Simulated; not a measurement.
BNH4OClF: several calculations on one system

### Relaxation

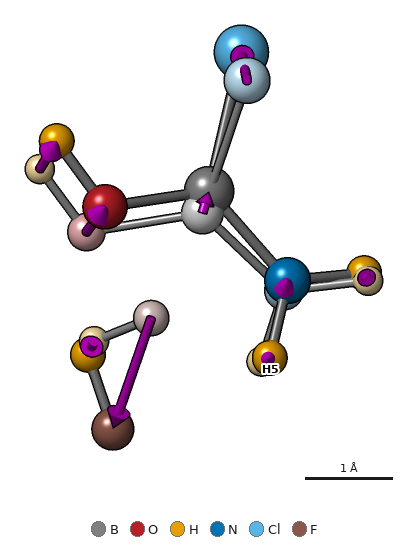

A relaxation of BNH4OClF. The starting structure is drawn faded, the final one solid; purple arrows show the displacements, at their true length. The two geometries are superimposed by the best rigid fit.

A ball-and-stick model, seen at a tilt.

The run was meant to prepare an end point of a later path (reaction) calculation, from a guessed geometry; whether the relaxed structure still is that end point isn't judged here.

Theory: RHF/6-31G* in the program.

Input file:
```yaml
crystal:
  periodic: [false, false, false]
  atoms:
    - { symbol: B, position_ang: [-0.010216, -0.15382, -0.017556] }
    - { symbol: O, position_ang: [-0.021604, -0.483184, 1.326912] }
    - { symbol: H, position_ang: [-0.898454, -0.584095, 1.670607] }
    - { symbol: "N", position_ang: [1.189332, -0.128122, -0.718182] }
    - { symbol: H, position_ang: [2.059853, -0.320459, -0.275818] }
    - { symbol: H, position_ang: [1.249681, 0.102427, -1.683446] }
    - { symbol: Cl, position_ang: [-1.566645, 0.062408, -0.882074] }
    - { symbol: F, position_ang: [0.115652, 2.175323, 0.974822] }
    - { symbol: H, position_ang: [0.430102, 1.651722, 1.657834] }
basis:
  gaussian: { orbitals: "6-31G*" }
hamiltonian:
  xc: hf
relax:
  f_tol: 0.03
  max_steps: 50
output:
  orbitals: {}
```

Command:
```bash
dft run input.yaml --threads 1 --pin off --max-ram 2048MiB --backend cpu --events-out ev --progress --plain --runs-dir out
```

What happened in the run?

F8 moves most after the best rigid fit: 1.58 Å. Largest moves by element: F 1.58 Å, Cl 1.54 Å, H 1.23 Å, O 0.88 Å, N 0.37 Å, B 0.27 Å. Some distances before and after: B1–O2 1.384 → 1.367 Å, B1–N4 1.389 → 1.383 Å, F8–H9 0.916 → 0.921 Å. Bond angles that change, for instance: B1–O2–H3 112.7° → 114.9°. After 16 accepted moves (17 points after the start) the energy has fallen by 0.336 eV. The largest force component goes from 0.74 to 0.017 eV/Å. The line search rejected the trial step at point 6 of the run, counted from 0. The run took 36 s on 1 thread of Arm Neoverse V2, on a shared host, peak memory 0.16 GiB.

Limits of the set-up: the start holds two separate molecules, 2.2 Å apart at their closest, whose relative position is a soft coordinate and is computed without a dispersion correction; Hartree-Fock leaves out electron correlation.

### Relaxation

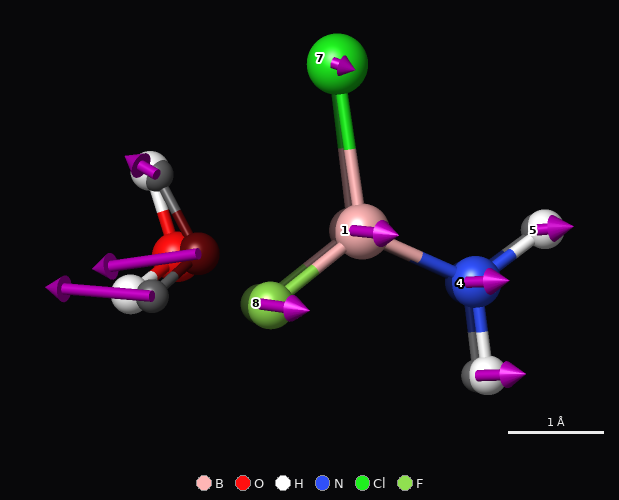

This is a relaxation of BNH4OClF. The starting structure is drawn faded, the final one solid; purple arrows show the displacements, 5 times their true length. The two geometries are superimposed by the best rigid fit.

Style: ball-and-stick. Shown at a tilt.

The run was meant to prepare an end point of a later path (reaction) calculation, from a guessed geometry; whether the relaxed structure still is that end point isn't judged here.

Level of theory: RHF/6-31G* in the program.

Input file:
```yaml
crystal:
  periodic: [false, false, false]
  atoms:
    - { symbol: B, position_ang: [0.082513, 0.529199, -0.502801] }
    - { symbol: O, position_ang: [0.00361, 0.035398, 2.063766] }
    - { symbol: H, position_ang: [-0.834599, -0.36633, 2.254443] }
    - { symbol: "N", position_ang: [1.316843, 0.063992, -0.927844] }
    - { symbol: H, position_ang: [1.44533, -0.835922, -1.331739] }
    - { symbol: H, position_ang: [2.159531, 0.545516, -0.704341] }
    - { symbol: Cl, position_ang: [-1.416328, -0.368607, -0.872169] }
    - { symbol: F, position_ang: [-0.039142, 1.729622, 0.042766] }
    - { symbol: H, position_ang: [-0.170058, 0.989332, 2.031019] }
basis:
  gaussian: { orbitals: "6-31G*" }
hamiltonian:
  xc: hf
relax:
  f_tol: 0.03
  max_steps: 50
output:
  orbitals: {}
```

Command:
```bash
dft run input.yaml --threads 1 --pin off --max-ram 2048MiB --backend cpu --events-out ev --progress --plain --runs-dir out
```

Describe the change and its energy.

Answer. The largest moves after the best rigid fit, 0.27 Å, are those of O2 and H9. By element the largest moves are O 0.27 Å, H 0.27 Å, F 0.13 Å, B 0.13 Å, N 0.11 Å, Cl 0.05 Å. Near-neighbour distances that change, for instance: O2–H9 0.970 → 0.948 Å. After 6 accepted moves (8 points after the start) the energy has fallen by 6.33 kJ/mol. The largest force component goes from 1.2 to 0.014 eV/Å. The line search rejected the trial steps at points 2, 5 of the run, counted from 0. The run took 19 s on 1 thread of Arm Neoverse V2, on a shared host, peak memory 0.16 GiB.

Limits of the set-up: Hartree-Fock leaves out electron correlation.

### Path

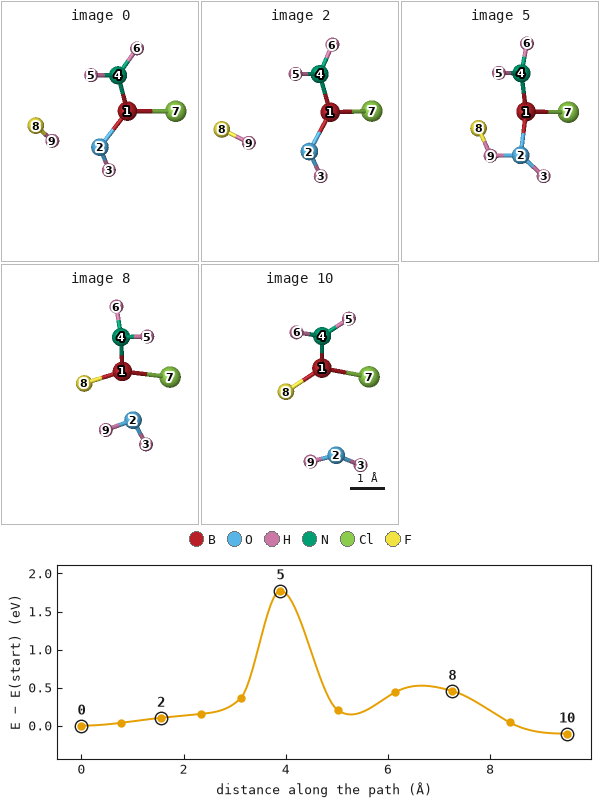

NEB run on BNH4OClF. Images are numbered from 0 (start) to 10 (end). The picture is a ball-and-stick view, seen at a tilt.

Computed with RHF/6-31G* in the program. Settings: 9 movable images; climbing image; force threshold 0.03 eV/Å; iteration limit 60; starting path through a guess of the saddle point.

**Read off the barrier and say what moves.**

The path has more than one stage, and so few images may leave a stage unresolved. Breaking: B1–O2 (1.37 → 1.51 at the top → 3.00 Å), F8–H9 (0.92 → 1.16 at the top → 2.50 Å). Forming: B1–F8 (3.29 → 1.70 at the top → 1.32 Å), O2–H9 (1.84 → 1.18 at the top → 0.95 Å). Forward barrier 1.78 eV, backward barrier 1.88 eV, with image 5 at the top; the reaction energy is −0.10 eV. The profile has 2 maxima (images 5, 8) with a dip at image 6 (+0.20 eV), so the process runs in steps. The band converged in 30 iterations. The largest component of the band force went from 72 to 0.015 eV/Å. The climbing image converged on the top of the path. Its vibrational analysis gives one imaginary mode (1503i cm⁻¹), as a transition state must have.

Limits of the set-up: Hartree-Fock leaves out electron correlation.

The run took 6.1 min on 1 thread of Arm Neoverse V2 (shared host), peak memory 0.16 GiB.
